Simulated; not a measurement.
# Dielectric response of SiO2 (110) films

How well do thin rutile SiO2 (110) films screen a perpendicular field?

Main program and level: unnamed code; plane-wave DFT, PBEsol, built-in PAW.

## (1) The starting structure

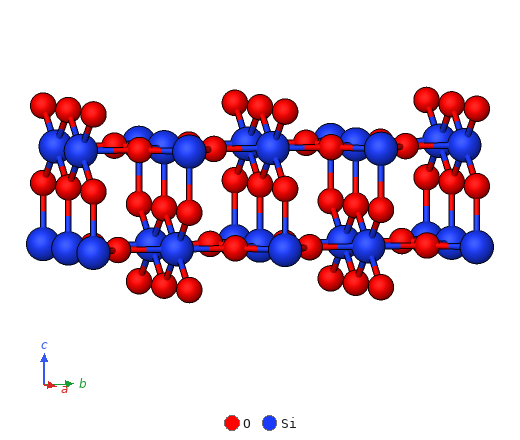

The cell as given, from the side, with the c axis up (oxygen red, silicon blue). 2×2×1 cells are drawn. Some periodic images of atoms are drawn too.

The cell holds 12 atoms: 8 O and 4 Si. Its edges and angles: a = 2.670 Å, b = 5.911 Å, c = 23.249 Å, α = 90.0°, β = 90.0°, γ = 90.0°. It derives from SiO2 (rutile SiO2). Vacuum lies along c.

## (2) Relaxing the slab, 12 atoms, units 2

The structure is relaxed first, because levels and dipoles at a surface follow the positions of the outer atoms.

Input file input.yaml:

```yaml
crystal:
  lattice:
    - [2.67, 0.0, 0.0]
    - [0.0, 5.91141269, 0.0]
    - [0.0, 0.0, 23.2493344694]
  atoms:
    - { symbol: O, position: [0.0, 0.5, 0.3871078551] }
    - { symbol: Si, position: [0.0, 0.0, 0.4364346031] }
    - { symbol: Si, position: [0.5, 0.5, 0.4364346031] }
    - { symbol: O, position: [0.5, 0.806, 0.4364346031] }
    - { symbol: O, position: [0.5, 0.194, 0.4364346031] }
    - { symbol: O, position: [0.0, 0.5, 0.4857613511] }
    - { symbol: O, position: [0.0, 0.0, 0.5142386489] }
    - { symbol: Si, position: [0.0, 0.5, 0.5635653969] }
    - { symbol: Si, position: [0.5, 0.0, 0.5635653969] }
    - { symbol: O, position: [0.5, 0.306, 0.5635653969] }
    - { symbol: O, position: [0.5, 0.694, 0.5635653969] }
    - { symbol: O, position: [0.0, 0.0, 0.6128921449] }
kpoints:
  mp_grid: { grid: [10, 6, 1] }
hamiltonian:
  xc: pbesol
scf:
  occupations: { method: fixed }
  convergence: { dr2_threshold: 1.0e-09 }
efield:
  axis: 3
  dipole_correction: true
  ramp_position: 0.97
  ramp_width: 0.06
relax:
  f_tol: 0.003
  max_steps: 100
output:
  eigenvalues: true
  write_potential: true
  write_density: true
  volumetric_format: npy
```

Run with:

```
dft run input.yaml --threads 4 --pin off --max-ram 12288MiB --backend cpu --events-out ev --progress --plain --runs-dir out
```

Numbers of over 12 decimals in the logs are rounded to 6 here.

Output:

```text
Engine: dft, aarch64-unknown-linux-gnu
Pseudopotentials: kind: paw
Pseudopotential: O, paw, valence charge 6, recommended cutoff 420 eV (normal), O.paw
Pseudopotential: Si, paw, valence charge 4, recommended cutoff 420 eV (normal), Si.paw
Functional definition: PBEsol
  exchange = pbesol_x
  correlation = pbesol_c
Crystal: 12 atoms, lattice volume = 366.955 Å³
Basis set: ecut = 420 eV, 7207 PW (Γ), exchange–correlation on 36×80×320 points (8 copies of the dense FFT grid, shifted against one another)
Bands: 44, of which v1, the nominal top of the filled ones, is band 32 counted from 1 (31 counted from 0)
Symmetry: 4 space group operations
k-points: 24 of 60
Non-local potential: O, projectors of the file, l = 0: 2, l = 1: 2, l = 2: 1
Non-local potential: Si, projectors of the file, l = 0: 2, l = 1: 2, l = 2: 2
PAW form: soft (Blöchl's): semilocal exchange-correlation on the pseudo side does not see the compensation charge
PAW frozen core: O, regenerated for the run's functional, and the local potential with it (the file was generated under x = pbe(κ = 0.804, μ = 0.219515), c = pbe(β = 0.066725))
PAW frozen core: Si, regenerated for the run's functional, and the local potential with it (the file was generated under x = pbe(κ = 0.804, μ = 0.219515), c = pbe(β = 0.066725))
PAW one-centre angular grid: O, 110 points (default); XC on 64 Gauss nodes
PAW one-centre angular grid: Si, 110 points (default); XC on 64 Gauss nodes
Initial density: superposition of atomic densities (neutral atoms: chi_scale 0, normalization atom), corrected by the library's trained network
Initial wavefunctions: pseudopotential atomic-orbital guess
Functional: x = pbesol(κ = 0.804, μ = 0.123457), c = pbesol(β = 0.046)
SCF iter   1: F=—  HF=-6981.048761 eV  |F-HF|=—  |Δ(HF+E_count)|=         —  Δρ=1.05e-2  dr2=4.90e-1  ethr=1.77e-3  p=0.000 e·Å  D=8.02e-15 V/Å  ΔV_dip=-0.00 eV  dr2_dipole=5.24e-10  V_vac-E_F(+/−)=6.77/6.77 eV  ⟨swp⟩=5.0  Hψ=5144  notcnv=0  defer=240
efield: sawtooth ramp at fractional position 0.9700 (set: `efield.ramp_position`, or a place that a band, a saddle search or an elastic batch's reference lends), width 0.0600; the density the first Hamiltonian is built on has a dipole p = 0.000 e·Å; the dipole correction subtracts the counter field D = 8.02e-15 V/Å, which shifts the + side's vacuum level by -0.00 eV against the − side's; the planar-averaged density in the ramp window peaks in size at 2.0e-6 e/Å³
preconditioner: auto → Resta (q_TF=auto, 2.039 Å⁻¹)  ε∞=1.9  [insulator: Δε(μ)=1.581 eV  Ē_g=16.107 eV  n_scr=40 (ndim 8)  ℏωp=15.5 eV  f_vac=0.684  ε∞_Penn≈1.9  vacuum switching on, ρ_ref=1.9e-2 e/Å³]
SCF iter   2: F=—  HF=-6980.928721 eV  |F-HF|=—  |Δ(HF+E_count)|=   1.20e-1  Δρ=5.55e-3  dr2=7.41e-2  ethr=7.65e-4  p=0.000 e·Å  D=6.65e-6 V/Å  ΔV_dip=-0.00 eV  dr2_dipole=2.39e-10  V_vac-E_F(+/−)=7.03/7.03 eV  ⟨swp⟩=3.1  Hψ=2178  notcnv=0  defer=240
density mixer auto → msr1: gapped (density of states about μ 0.19 of a free-electron gas's, 40 screened modes)
SCF iter   3: F=—  HF=-6980.911548 eV  |F-HF|=—  |Δ(HF+E_count)|=   1.72e-2  Δρ=1.40e-3  dr2=7.27e-3  ethr=1.16e-4  p=0.000 e·Å  D=3.82e-6 V/Å  ΔV_dip=-0.00 eV  dr2_dipole=1.10e-10  V_vac-E_F(+/−)=7.07/7.07 eV  ⟨swp⟩=2.8  Hψ=2080  notcnv=0  defer=240
SCF iter   4: F=—  HF=-6980.909918 eV  |F-HF|=—  |Δ(HF+E_count)|=   1.63e-3  Δρ=8.54e-4  dr2=1.69e-3  ethr=1.14e-5  p=-0.000 e·Å  D=-1.03e-6 V/Å  ΔV_dip=0.00 eV  dr2_dipole=1.67e-11  V_vac-E_F(+/−)=7.07/7.07 eV  ⟨swp⟩=3.2  Hψ=1970  notcnv=0  defer=240
SCF iter   5: F=—  HF=-6980.909679 eV  |F-HF|=—  |Δ(HF+E_count)|=   2.39e-4  Δρ=1.50e-4  dr2=3.47e-5  ethr=2.64e-6  p=-0.000 e·Å  D=-8.44e-7 V/Å  ΔV_dip=0.00 eV  dr2_dipole=6.54e-12  V_vac-E_F(+/−)=7.10/7.10 eV  ⟨swp⟩=2.3  Hψ=1623  notcnv=0  defer=240
SCF iter   6: F=—  HF=-6980.909701 eV  |F-HF|=—  |Δ(HF+E_count)|=   2.19e-5  Δρ=4.15e-5  dr2=3.23e-6  ethr=5.43e-8  p=0.000 e·Å  D=2.55e-7 V/Å  ΔV_dip=-0.00 eV  dr2_dipole=1.24e-12  V_vac-E_F(+/−)=7.10/7.10 eV  ⟨swp⟩=2.7  Hψ=1976  notcnv=0  defer=240
SCF iter   7: F=—  HF=-6980.909643 eV  |F-HF|=—  |Δ(HF+E_count)|=   5.85e-5  Δρ=1.20e-5  dr2=3.29e-7  ethr=5.05e-9  p=-0.000 e·Å  D=-1.52e-7 V/Å  ΔV_dip=0.00 eV  dr2_dipole=2.52e-13  V_vac-E_F(+/−)=7.10/7.10 eV  ⟨swp⟩=2.3  Hψ=1848  notcnv=0  defer=240
SCF iter   8: F=—  HF=-6980.909643 eV  |F-HF|=—  |Δ(HF+E_count)|=   6.68e-8  Δρ=5.27e-6  dr2=6.89e-8  ethr=5.14e-10  p=-0.000 e·Å  D=-1.82e-8 V/Å  ΔV_dip=0.00 eV  dr2_dipole=5.52e-14  V_vac-E_F(+/−)=7.10/7.10 eV  ⟨swp⟩=3.1  Hψ=2081  notcnv=0  defer=240
SCF iter   9: F=—  HF=-6980.909643 eV  |F-HF|=—  |Δ(HF+E_count)|=  3.41e-10  Δρ=9.11e-7  dr2=2.11e-9  ethr=1.08e-10  p=-0.000 e·Å  D=-5.24e-8 V/Å  ΔV_dip=0.00 eV  dr2_dipole=8.75e-16  V_vac-E_F(+/−)=7.10/7.10 eV  ⟨swp⟩=2.2  Hψ=1671  notcnv=0  defer=240
SCF iter  10: F=-6980.909643 eV  HF=-6980.909643 eV  |F-HF|=6.37e-11  |Δ(HF+E_count)|=   2.15e-9  Δρ=2.03e-7  dr2=1.10e-10  ethr=1.56e-12  p=-0.000 e·Å  D=-5.76e-8 V/Å  ΔV_dip=0.00 eV  dr2_dipole=4.43e-14  V_vac-E_F(+/−)=7.10/7.10 eV  ⟨swp⟩=28.7  Hψ=11790  notcnv=0
SCF 1 converged in 10 iterations: F = -6980.909643 eV  dr2 = 1.10e-10
  greatest PAW one-centre occupation: 0.864 electrons in one spin orbital (limit 2), on the O atom at site 11 (counted from 0), in its partial waves of l = 0
relax step   1: F+E_penalty+E_count = -6980.90964293 eV  Δ(F+E_penalty+E_count) = +0.000e0 eV  max|allowed force component| = 5.224e0 eV/Å  Δτ_max = 0.0000 Å  (10 SCF iters, accepted)
Initial density: handed on by an earlier stage of this run
Initial wavefunctions: those handed on with the density
iter 1 solved again at ethr=7.46e-4 eV; its pass at ethr=3.10e-3 eV (dr2=4.77e-1 eV) is discarded
SCF iter   1: F=—  HF=-6982.628251 eV  |F-HF|=—  |Δ(HF+E_count)|=         —  Δρ=1.26e-2  dr2=4.77e-1  ethr=7.46e-4  p=-0.000 e·Å  D=-5.76e-8 V/Å  ΔV_dip=0.00 eV  dr2_dipole=6.57e-14  V_vac-E_F(+/−)=7.37/7.37 eV  ⟨swp⟩=1.0  Hψ=4746  notcnv=0  defer=240
efield: sawtooth ramp at fractional position 0.9700 (set: `efield.ramp_position`, or a place that a band, a saddle search or an elastic batch's reference lends), width 0.0600; the density the first Hamiltonian is built on has a dipole p = -0.000 e·Å; the dipole correction subtracts the counter field D = -5.76e-8 V/Å, which shifts the + side's vacuum level by +0.00 eV against the − side's; the planar-averaged density in the ramp window peaks in size at 4.0e-6 e/Å³
[...]
relax step   4: F+E_penalty+E_count = -6983.42235659 eV  Δ(F+E_penalty+E_count) = -1.067e-1 eV  max|allowed force component| = 1.734e0 eV/Å  Δτ_max = 0.0927 Å  (10 SCF iters, accepted)
[...]
relax step   5: F+E_penalty+E_count = -6983.57486120 eV  Δ(F+E_penalty+E_count) = -1.525e-1 eV  max|allowed force component| = 4.139e-1 eV/Å  Δτ_max = 0.0826 Å  (10 SCF iters, accepted)
[...]
relax step   6: F+E_penalty+E_count = -6983.58790977 eV  Δ(F+E_penalty+E_count) = -1.305e-2 eV  max|allowed force component| = 3.259e-2 eV/Å  Δτ_max = 0.0158 Å  (9 SCF iters, accepted)
[...]
relax step   7: F+E_penalty+E_count = -6983.58812392 eV  Δ(F+E_penalty+E_count) = -2.142e-4 eV  max|allowed force component| = 1.604e-2 eV/Å  Δτ_max = 0.0048 Å  (7 SCF iters, accepted)
SCF iter   1: F=—  HF=-6983.588277 eV  |F-HF|=—  |Δ(HF+E_count)|=         —  Δρ=1.79e-4  dr2=8.40e-5  ethr=1.29e-6  p=0.000 e·Å  D=1.92e-8 V/Å  ΔV_dip=-0.00 eV  dr2_dipole=7.87e-14  V_vac-E_F(+/−)=8.15/8.15 eV  ⟨swp⟩=2.0  Hψ=2254  notcnv=0  defer=240
efield: sawtooth ramp at fractional position 0.9700 (set: `efield.ramp_position`, or a place that a band, a saddle search or an elastic batch's reference lends), width 0.0600; the density the first Hamiltonian is built on has a dipole p = 0.000 e·Å; the dipole correction subtracts the counter field D = 1.92e-8 V/Å, which shifts the + side's vacuum level by -0.00 eV against the − side's; the planar-averaged density in the ramp window peaks in size at 1.9e-6 e/Å³
preconditioner: auto → Resta (q_TF=auto, 2.039 Å⁻¹)  ε∞=1.9  [insulator: Δε(μ)=4.222 eV  Ē_g=16.572 eV  n_scr=40 (ndim 8)  ℏωp=15.5 eV  f_vac=0.682  ε∞_Penn≈1.9  vacuum switching on, ρ_ref=2.0e-2 e/Å³]
SCF iter   2: F=—  HF=-6983.588246 eV  |F-HF|=—  |Δ(HF+E_count)|=   3.10e-5  Δρ=8.94e-5  dr2=1.66e-5  ethr=1.31e-7  p=-0.000 e·Å  D=-5.55e-8 V/Å  ΔV_dip=0.00 eV  dr2_dipole=2.48e-15  V_vac-E_F(+/−)=8.16/8.16 eV  ⟨swp⟩=2.0  Hψ=1816  notcnv=0  defer=202  κ⁻¹=1.0e0(r=1)
density mixer auto → broyden: gapped, where msr1 would fit the directions that read negative (density of states about μ 0.00 of a free-electron gas's, 40 screened modes)
SCF iter   3: F=—  HF=-6983.588245 eV  |F-HF|=—  |Δ(HF+E_count)|=   2.12e-7  Δρ=2.75e-5  dr2=1.25e-6  ethr=2.60e-8  p=-0.000 e·Å  D=-3.70e-8 V/Å  ΔV_dip=0.00 eV  dr2_dipole=5.02e-16  V_vac-E_F(+/−)=8.16/8.16 eV  ⟨swp⟩=2.0  Hψ=1492  notcnv=0  defer=178  κ⁻¹=1.7e-1(r=2)
SCF iter   4: F=—  HF=-6983.588187 eV  |F-HF|=—  |Δ(HF+E_count)|=   5.80e-5  Δρ=1.12e-5  dr2=1.90e-7  ethr=1.96e-9  p=-0.000 e·Å  D=-2.91e-8 V/Å  ΔV_dip=0.00 eV  dr2_dipole=2.78e-16  V_vac-E_F(+/−)=8.16/8.16 eV  ⟨swp⟩=2.0  Hψ=1548  notcnv=0  defer=178  κ⁻¹=1.2e-2(r=3)
SCF iter   5: F=—  HF=-6983.588187 eV  |F-HF|=—  |Δ(HF+E_count)|=   2.65e-8  Δρ=2.29e-6  dr2=1.09e-8  ethr=2.97e-10  p=-0.000 e·Å  D=-3.58e-8 V/Å  ΔV_dip=0.00 eV  dr2_dipole=1.26e-16  V_vac-E_F(+/−)=8.16/8.16 eV  ⟨swp⟩=2.0  Hψ=1560  notcnv=0  defer=178  κ⁻¹=6.1e-4(r=4)
SCF iter   6: F=—  HF=-6983.588187 eV  |F-HF|=—  |Δ(HF+E_count)|=   3.35e-9  Δρ=8.08e-7  dr2=1.76e-9  ethr=1.70e-11  p=-0.000 e·Å  D=-3.97e-8 V/Å  ΔV_dip=0.00 eV  dr2_dipole=6.66e-14  V_vac-E_F(+/−)=8.16/8.16 eV  ⟨swp⟩=3.2  Hψ=1968  notcnv=0  defer=178  κ⁻¹=5.3e-5(r=5)
SCF iter   7: F=-6983.588187 eV  HF=-6983.588187 eV  |F-HF|=2.18e-11  |Δ(HF+E_count)|=  4.71e-10  Δρ=2.35e-7  dr2=9.82e-11  ethr=1.56e-12  p=0.000 e·Å  D=4.83e-8 V/Å  ΔV_dip=-0.00 eV  dr2_dipole=7.43e-15  V_vac-E_F(+/−)=8.16/8.16 eV  ⟨swp⟩=16.6  Hψ=8642  notcnv=0
SCF 8 converged in 7 iterations: F = -6983.588187 eV  dr2 = 9.82e-11
relax step   8: F+E_penalty+E_count = -6983.58818733 eV  Δ(F+E_penalty+E_count) = -6.341e-5 eV  max|allowed force component| = 6.638e-4 eV/Å  Δτ_max = 0.0021 Å  (7 SCF iters, accepted)
WARN: The output density's exchange-correlation potential varies sharply where the density is thin. Do not read a vacuum level from v_tot or v_xc, or from such a field of the output density. On a cell that repeats whose density bears no net charge and no dipole along the vacuum's axis use v_es (v_loc + v_h of the components); under efield.dipole_correction with no amplitude use v_es + v_field, which holds any externa [...]
SCF converged after 7 iterations
Stability not checked: this state was not tested for a lower state beside it, because the mixer in use, unlike msr1, does not test its closes by its own steps (another_mixer; see scf.mixing.algorithm and scf.lower_state_search)
Free energy (F): -6983.588187 eV
Harris-Foulkes:  -6983.588187 eV  (|F-HF|=2.18e-11)
Internal energy: -6983.588187 eV  (E = F + TS)
E sigma→0 (E₀):  -6983.588187 eV
Fermi energy:    -3.438618 eV
Dipole field:    D = -0.000000 V/Å  (p = -0.000000 e·Å, saw-weighted, corrected)
Work function:   Φ+ = 8.1569 eV   Φ− = 8.1569 eV
Levels:          The Fermi level and band energies are counted from a zero that moves with the ramp; work functions are not
--- Per-component energies (eV) ---
  E_band       = -719.665919
  E_kinetic    = 1607.799589
  E_local      = -52083.919930  (includes V_loc(G=0)·N_el)
  E_nonlocal   = 476.881075
  E_hartree    = 25264.864599
  E_xc         = -810.528891
  E_vxc        = -947.967258  (∫ρ·V_xc dr)
  E_paw        = -3219.859300  (= ΣΔE_a)
  E_vpaw       = -302.209401  (= ΣTr[D̂ρ^β])
  E_aug_tail   = 0.020296  (compensation charges beyond the density's cutoff)
  E_efield     = 0.000000  (sawtooth field / dipole correction)
  E_vefield    = -0.000000  (∫n·V_field dr)
  E_ewald      = 21780.745828
  E_core_change = 0.408546  (= ΣΔE_core)
  E_smearing   = -0.000000  (= −TS)
  E_closure    = 0.000000  (closes the sum)
  Σ components = -6983.588187   (vs F -6983.588187, Δ=0.00e0)
--- Forces (eV/Å), atoms counted from 1 ---
  atom   1  O      0.00000000     0.00000000     0.00047257
  atom   2  Si     0.00000000     0.00000000     0.00039939
  atom   3  Si     0.00000000    -0.00000000    -0.00062931
  atom   4  O      0.00000000     0.00014391    -0.00026674
  atom   5  O      0.00000000    -0.00014391    -0.00026674
  atom   6  O      0.00000000    -0.00000000    -0.00066164
  atom   7  O      0.00000000     0.00000000     0.00066384
  atom   8  Si     0.00000000    -0.00000000    -0.00040138
  atom   9  Si     0.00000000     0.00000000     0.00062778
  atom  10  O      0.00000000     0.00014411     0.00026749
  atom  11  O      0.00000000    -0.00014411     0.00026749
  atom  12  O      0.00000000    -0.00000000    -0.00047239
  max |Σ_I F_I| component: 3.52e-7 eV/Å
--- Band table (eV; the first three rows and the last of 24) ---
  k-point 0: bands = [... 28 lower, -4.7255, -4.5321, -3.6717, -3.4386, 0.7866, 1.5047, 3.2327, 3.6349, ... 8 higher]
  k-point 1: bands = [... 28 lower, -4.7474, -4.5622, -3.8012, -3.5542, 0.9528, 1.5292, 3.3880, 3.7483, ... 8 higher]
  k-point 2: bands = [... 28 lower, -4.8543, -4.6506, -4.0051, -3.8260, 1.2893, 1.5700, 3.7482, 3.9672, ... 8 higher]
  k-point 23: bands = [... 28 lower, -4.4278, -4.4278, -4.0464, -4.0464, 2.5465, 2.5465, 4.2251, 4.2251, ... 8 higher]
--- Relaxed structure (8 steps of the walk, 8 accepted, 0 SCFs on fresh bases) ---
  F+E_penalty+E_count = -6983.58818733 eV   max|allowed force component| = 6.638e-4 eV/Å
  atoms:
    - { symbol: O, position: [0.0, 0.500000, 0.381328] }
    - { symbol: Si, position: [0.0, 2.2485028904356247e-18, 0.446608] }
    - { symbol: Si, position: [0.5, 0.500000, 0.423723] }
    - { symbol: O, position: [0.5, 0.813663, 0.431649] }
    - { symbol: O, position: [0.5, 0.186337, 0.431649] }
    - { symbol: O, position: [0.0, 0.500000, 0.481660] }
    - { symbol: O, position: [0.0, 9.229181825369968e-19, 0.518340] }
    - { symbol: Si, position: [0.0, 0.500000, 0.553392] }
    - { symbol: Si, position: [0.5, 2.8026456746254468e-18, 0.576277] }
    - { symbol: O, position: [0.5, 0.313663, 0.568351] }
    - { symbol: O, position: [0.5, 0.686337, 0.568351] }
    - { symbol: O, position: [0.0, 1.2893531965130056e-18, 0.618672] }
```

It took 86 s on 4 threads of Arm Neoverse V2, shared host; peak memory 0.87 GiB; 5.6 min of CPU time.

The steps of the relaxation:

```tsv
step	energy less that of the first step (eV)	largest force component (eV/Å)
1	0.0000	5.2242
2	-1.5888	4.0309
3	-2.4060	2.6654
4	-2.5127	1.7336
5	-2.6652	0.4139
6	-2.6783	0.0326
7	-2.6785	0.0160
8	-2.6785	0.0007
```

The run keeps the 4 symmetry operations that it works with, so distortions that break them were not tested.

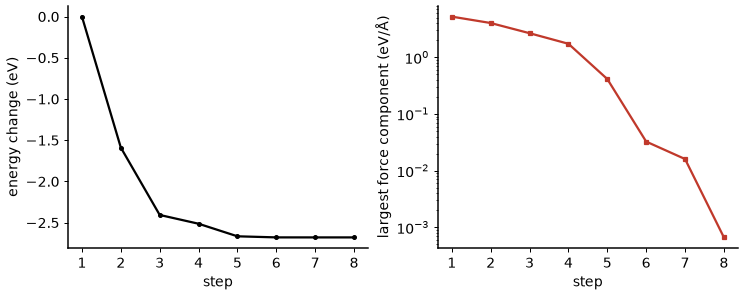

Energy and largest force along the relaxation.

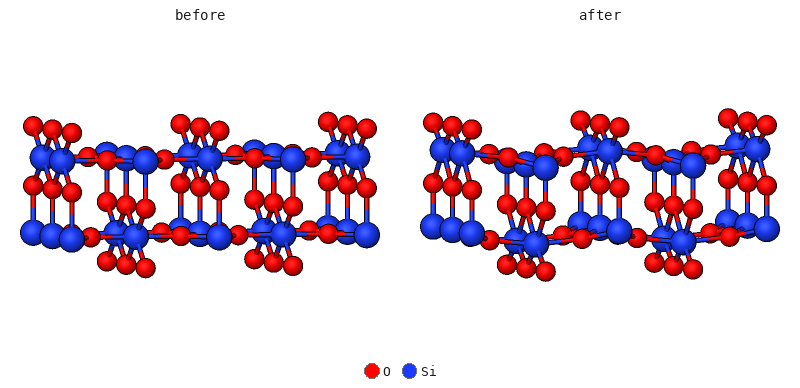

The structure before and after the relaxation, drawn at the same scale.

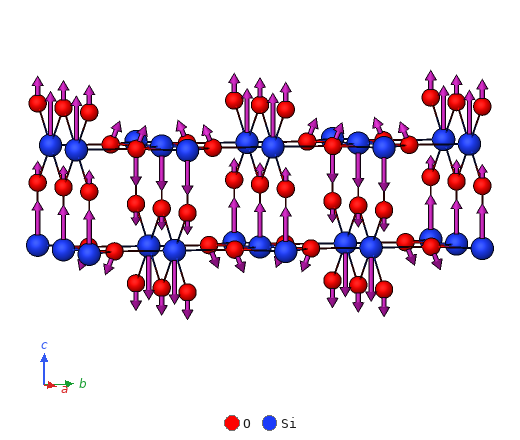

Displacements in the relaxation, exaggerated; the longest in the cell stands for 0.30 Å. 2×2×1 cells are drawn. Some periodic images of atoms are drawn too.

The atoms that moved most (Å):

```tsv
atom	dx	dy	dz	length
Si9	0.000	0.000	0.296	0.296
Si3	0.000	0.000	-0.296	0.296
Si2	0.000	0.000	0.237	0.237
Si8	0.000	0.000	-0.237	0.237
O12	0.000	0.000	0.134	0.134
O1	0.000	0.000	-0.134	0.134
O5	0.000	-0.045	-0.111	0.120
O4	0.000	0.045	-0.111	0.120
```

This step gave:

```yaml
gap_on_the_k_mesh: 4.225 eV
dipole_along_the_normal: -7.55e-8 e·Å
ionisation_energy_upper_face: 8.157 eV
electron_affinity_upper_face: 3.932 eV
```

Running mean over 2.956 Å of the planar mean; the ramp of the sawtooth is left out. Table of electron's electrostatic potential energy less the highest filled level by z:

```tsv
z (Å)	electron's electrostatic potential energy less the highest filled level (eV)
4	8.16
6	8.15
8	4.99
10	-6.61
12	-6.85
14	-4.18
16	7.38
18	8.16
20	8.16
```

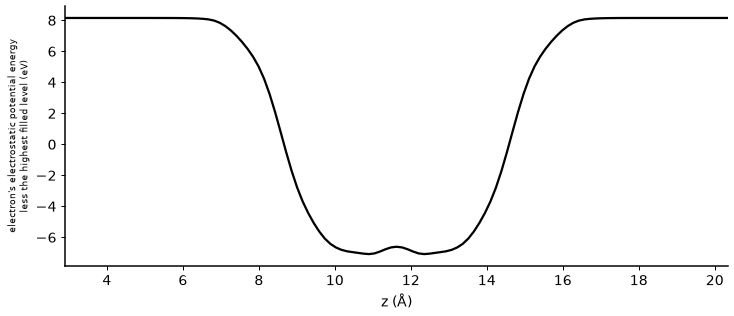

Electron's electrostatic potential energy less the highest filled level, plotted against z.

The relaxation took 8 steps and lowered the energy by 2.7 eV; the largest force on the free atoms ends at 6.6e-4 eV/Å.

The gap is 4.23 eV, with the valence edge 8.16 eV and the conduction edge 3.93 eV under the upper vacuum level.

(Continued in part 2 of 5.)

[Logs are printed without paths, hosts, clocks, repeated set-up lines and the standing remarks that a program may print on its own settings, such as how far it seeks lower states.]

[Hosts, paths, dates, database ids (printed as entryN), source tags and the programs' standing remarks are cut or masked in the printed files.]

[Maps of the electrostatic potential energy from the program leave out the sawtooth potential of an applied field or a dipole correction, so their vacuum need not be flat; planar profiles and work functions include it.]
